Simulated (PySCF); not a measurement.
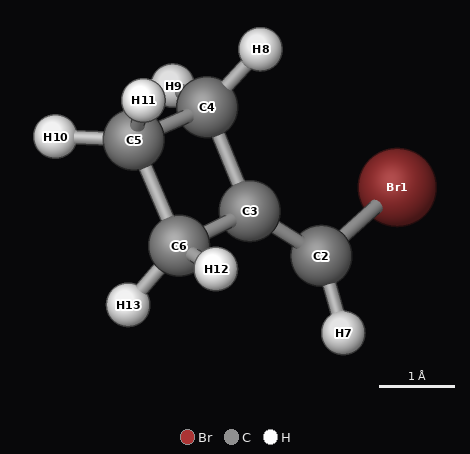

Fig. 1: The structure as given in the input (ball-and-stick view, seen at a tilt; atoms are numbered from 1 in the order of the input). Bond lengths as drawn: Br–C 1.90 Å, C–C 1.32 to 1.54 Å and C–H 1.08 to 1.09 Å.

# Excited-state calculation of C5H7Br

The run: excited-state calculation of C5H7Br, SMILES BrC=C1CCC1. Method and program: TDA PBE0/def2-SVPD, vertical, gas phase, core orbitals frozen in the response (PySCF 2.14.0).

The geometry comes from this level: GFN2-xTB. It belongs to a series of runs on one base structure; here: PBE0/def2-SVPD; 12 states, TDA; guess atom; conv 1e-08.

### The input
```
{"job": {"kind": "uv", "xc": "PBE0", "basis": "def2-SVPD", "nstates": 12, "ntriplets": 5, "tda": true, "scf": {"guess": "atom", "conv": 1e-08}}, "charge": 0, "multiplicity": 1}
Br     2.969273     1.464053     0.444122
C      1.944160    -0.042539    -0.104514
C      0.628958    -0.043838    -0.046163
C     -0.395817     0.958140     0.394974
C     -1.495866    -0.061787     0.042730
C     -0.415218    -1.065161    -0.404904
H      2.545099    -0.865320    -0.454921
H     -0.329988     1.229195     1.448276
H     -0.404323     1.874522    -0.194634
H     -2.164638     0.258158    -0.752340
H     -2.087110    -0.393630     0.892364
H     -0.362636    -1.983088     0.179119
H     -0.436283    -1.328218    -1.461837
```

The first line tells a small driver script what to run in PySCF; the rest is the geometry in Å.

Hardware: 1 CPU thread, shared host.

Launch command:
```bash
OMP_NUM_THREADS=1 python <driver script> task.json out
```

### Output
```
final grid: 106720 points
cycle   1  E = -2767.6007306244  dE =  1.911e+00  |g| = 1.007e+00  |ddm| = 8.139e+00
cycle   2  E = -2767.3051247761  dE =  2.956e-01  |g| = 1.424e+00  |ddm| = 4.629e+00
cycle   3  E = -2767.8700038333  dE = -5.649e-01  |g| = 1.935e-01  |ddm| = 3.501e+00
cycle   4  E = -2767.8766099584  dE = -6.606e-03  |g| = 1.104e-01  |ddm| = 6.088e-01
cycle   5  E = -2767.8794833363  dE = -2.873e-03  |g| = 2.764e-02  |ddm| = 2.499e-01
cycle   6  E = -2767.8796786161  dE = -1.953e-04  |g| = 7.656e-03  |ddm| = 6.725e-02
cycle   7  E = -2767.8796917031  dE = -1.309e-05  |g| = 1.202e-03  |ddm| = 2.238e-02
cycle   8  E = -2767.8796920517  dE = -3.485e-07  |g| = 3.554e-04  |ddm| = 3.987e-03
cycle   9  E = -2767.8796920771  dE = -2.541e-08  |g| = 7.118e-05  |ddm| = 1.216e-03
cycle  10  E = -2767.8796920782  dE = -1.153e-09  |g| = 2.510e-05  |ddm| = 2.713e-04
converged SCF energy = -2767.8796920782

Static polarisability (au): isotropic 80.744, principal 59.308 73.382 109.541

Singlet excitations
state   eV       nm        f      main configurations
  1   5.4864    226.0   0.00060   H->L+1 0.97
  2   6.3504    195.2   0.31611   H->L 0.89
  3   6.5009    190.7   0.00886   H->L+2 0.89, H->L+3 0.10
  4   6.5756    188.6   0.00001   H-1->L 0.99
  5   6.6722    185.8   0.00521   H-1->L+1 0.97
  6   6.9326    178.8   0.00194   H->L+3 0.88, H->L+2 0.09
  7   7.3613    168.4   0.00938   H->L+4 0.93
  8   7.4265    166.9   0.00145   H-2->L 0.92
  9   7.6462    162.2   0.00469   H->L+5 0.55, H-3->L+1 0.30
 10   7.6675    161.7   0.03707   H->L+6 0.91, H-3->L 0.08
 11   7.7919    159.1   0.00180   H-3->L+1 0.47, H->L+5 0.38, H->L+7 0.10
 12   7.8143    158.7   0.02433   H-1->L+2 0.62, H-1->L+3 0.28

Triplet excitations (Tamm-Dancoff, eV): 4.0035 4.9526 5.9368 6.4075 6.4624
```

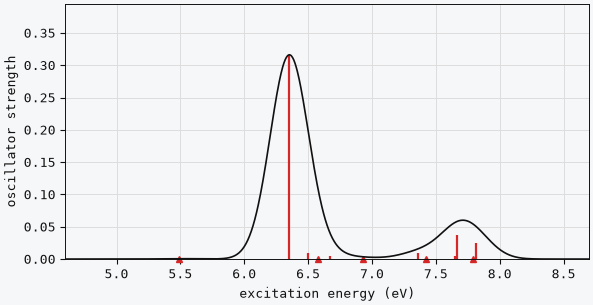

Fig. 2: Computed excitations as sticks (degenerate states added up, dark ones marked on the axis), with a Gaussian envelope of 0.35 eV full width at half maximum, scaled to the tallest. Of the 12 states the lowest lies at 5.49 eV (f = 0.001); the strongest line is at 6.35 eV, or 195 nm (f = 0.316).

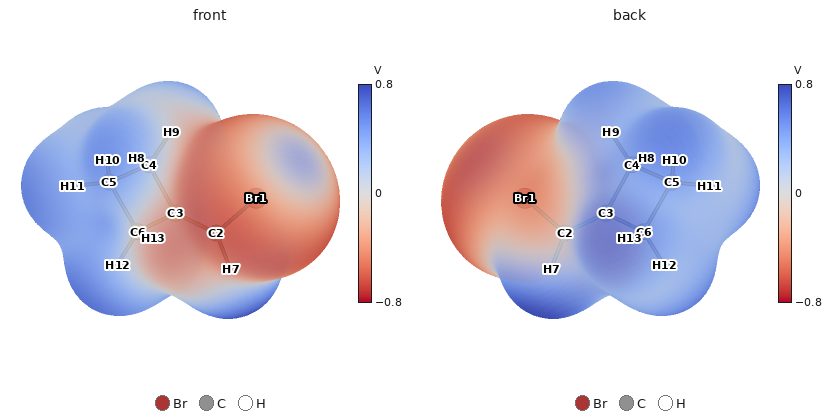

Fig. 3: The molecular electrostatic potential painted on the density surface at 0.001 e/bohr³, seen at a tilt and from behind; the colour scale runs from red (negative) to blue (positive). A positive charge is drawn to the negative regions and a negative charge to the positive ones. Its dipole moment is 2.25 D.

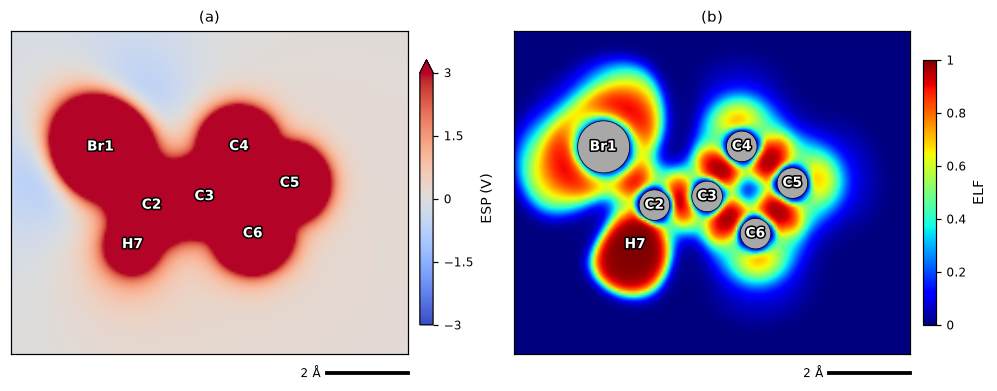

Fig. 4: (a) molecular electrostatic potential; (b) ELF on the plane of atoms C2, C3 and C6. Grey discs, where drawn, cover atomic cores. C–C (1.32 Å): the ELF peaks at about 0.95 between the atoms (a multiple bond by its length, whose ELF region spreads away from the axis). C–Br (1.90 Å): the ELF peaks at about 0.90 between the atoms (a shared electron pair). C–C (1.50 Å): the ELF peaks at about 0.95 between the atoms, which marks a shared electron pair.

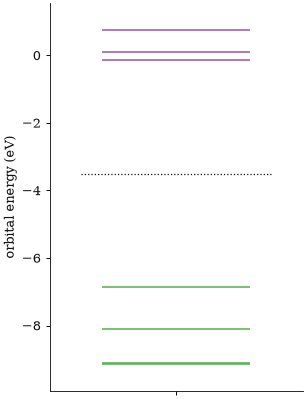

Fig. 5: Orbital energies near the frontier; the dotted line parts filled from empty levels, and levels within 0.02 eV of each other stand side by side. Highest filled −6.86 eV, lowest empty −0.15 eV, 6.71 eV apart.

### Key numbers

```tsv
quantity	value
outcome	converged
total energy	−2767.879692 hartree
HOMO	−6.86 eV
LUMO	−0.15 eV
dipole moment	2.25 D
mean polarisability	80.74 a.u.
lowest singlet excitation	5.49 eV
wall time	53 s
peak memory	0.75 GiB
```

### Remarks

Settings noted for this run: PBE0/def2-SVPD; 12 states, TDA; guess atom; conv 1e-08. Spin–orbit coupling is left out, which matters for the heavy atoms.

Hardware: one thread of Arm Neoverse N1. The machine was shared with other jobs.
